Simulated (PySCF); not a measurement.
**Core-level calculation of C$_{3}$H$_{7}$OPSi**

- system: C$_{3}$H$_{7}$OPSi
- method: delta-SCF UKS SCAN, pcX-2 on the ionised atom, pcseg-1 elsewhere, spin-free X2C (PySCF 2.14.0)

Figures and captions count atoms from 1; the log counts them from 0 in places.

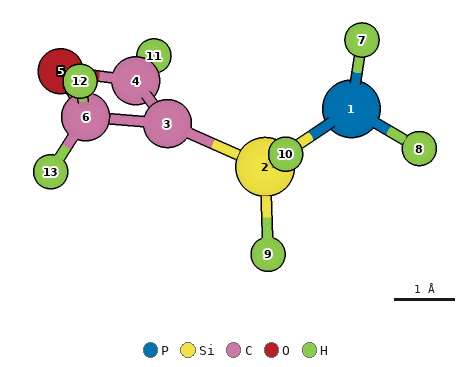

**Figure 1.** The structure (ball-and-stick view, seen at a tilt; atoms are numbered from 1 in the order of the input).

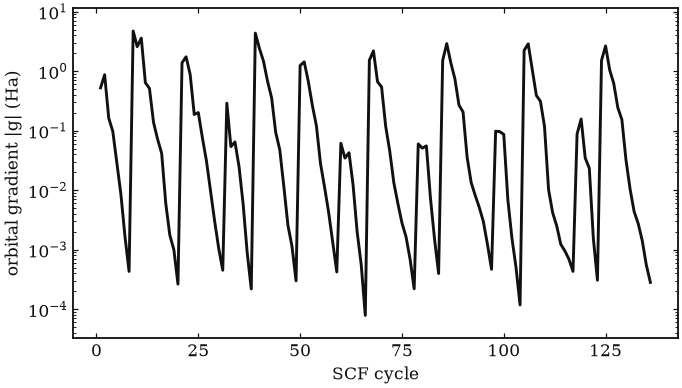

**Figure 2.** Convergence of the self-consistent field: orbital gradient |g| against the SCF cycle. All cycles printed in the log are drawn one after another.

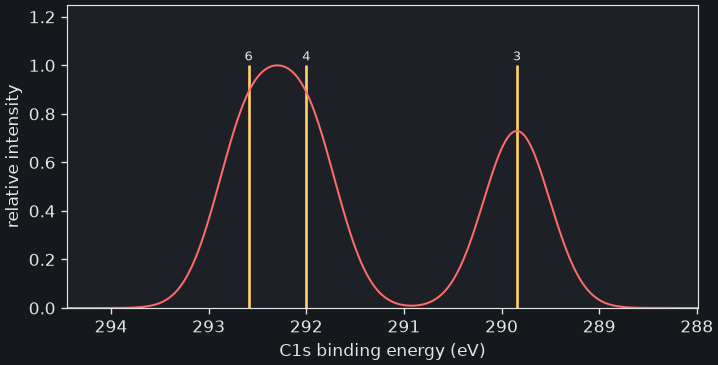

**Figure 3.** C1s binding energies by ΔSCF of the atoms computed, labelled by atom number, with a Gaussian envelope of 0.8 eV full width. They run from 289.84 eV (atom 3) to 292.59 eV (atom 6).

The input and output of the run follow.

### Input
```
{"job": {"kind": "xps"}, "charge": 0, "multiplicity": 1}
P      2.534440     0.627404    -0.570275
Si     0.979116    -0.855079     0.148724
C     -0.653603    -0.053481    -0.141499
C     -1.105766     1.003728    -0.854154
O     -2.428094     0.954245    -0.547811
C     -2.104909    -0.205873     0.266186
H      2.533342     1.373821     0.647778
H      3.645161    -0.185661    -0.187168
H      1.156442    -2.109867    -0.650067
H      1.127522    -1.225330     1.591851
H     -0.709088     1.773408    -1.523101
H     -2.350678    -0.018311     1.322786
H     -2.636786    -1.095803    -0.104156
```

The first line tells a small driver script what to run in PySCF; the rest is the geometry in Å.

Launch command:
```bash
OMP_NUM_THREADS=1 python <driver script> task.json out
```

### Output
```
ground state, core basis on atom 0 (P), 169 functions
  cycle   1  E = -825.84481142  |g| = 5.24e-01
  cycle   2  E = -825.74311636  |g| = 8.69e-01
  cycle   3  E = -825.89989227  |g| = 1.63e-01
  cycle   4  E = -825.90344503  |g| = 9.74e-02
  cycle   5  E = -825.90567884  |g| = 2.87e-02
  cycle   6  E = -825.90588991  |g| = 8.42e-03
  cycle   7  E = -825.90590866  |g| = 1.64e-03
  cycle   8  E = -825.90590859  |g| = 4.31e-04
  E(ground) = -825.93892774 Eh
hole in P 1s of atom 0
  cycle   1  E = -745.74872332  |g| = 4.72e+00
  cycle   2  E = -744.16405221  |g| = 2.58e+00
[... 116 cycles left out ...]
  cycle   4  E = -814.88605739  |g| = 6.22e-01
  cycle   5  E = -815.01458501  |g| = 2.44e-01
  cycle   6  E = -815.03266647  |g| = 1.53e-01
  cycle   7  E = -815.04517819  |g| = 3.25e-02
  cycle   8  E = -815.04576191  |g| = 1.06e-02
  cycle   9  E = -815.04585766  |g| = 4.39e-03
  cycle  10  E = -815.04588127  |g| = 2.76e-03
  cycle  11  E = -815.04589483  |g| = 1.42e-03
  cycle  12  E = -815.04589757  |g| = 5.55e-04
  cycle  13  E = -815.04589637  |g| = 2.82e-04
  E(ion) = -815.10705601 Eh   <S^2> = 0.7820   hole on atom = 1.000   binding energy = 292.592 eV
```

### Results in brief

```tsv
quantity	value
outcome	converged
hardware	1 CPU thread, shared host
wall time	65 s
peak memory	0.58 GiB
```

Hardware: one thread of Arm Neoverse V1. The machine was shared with other jobs.
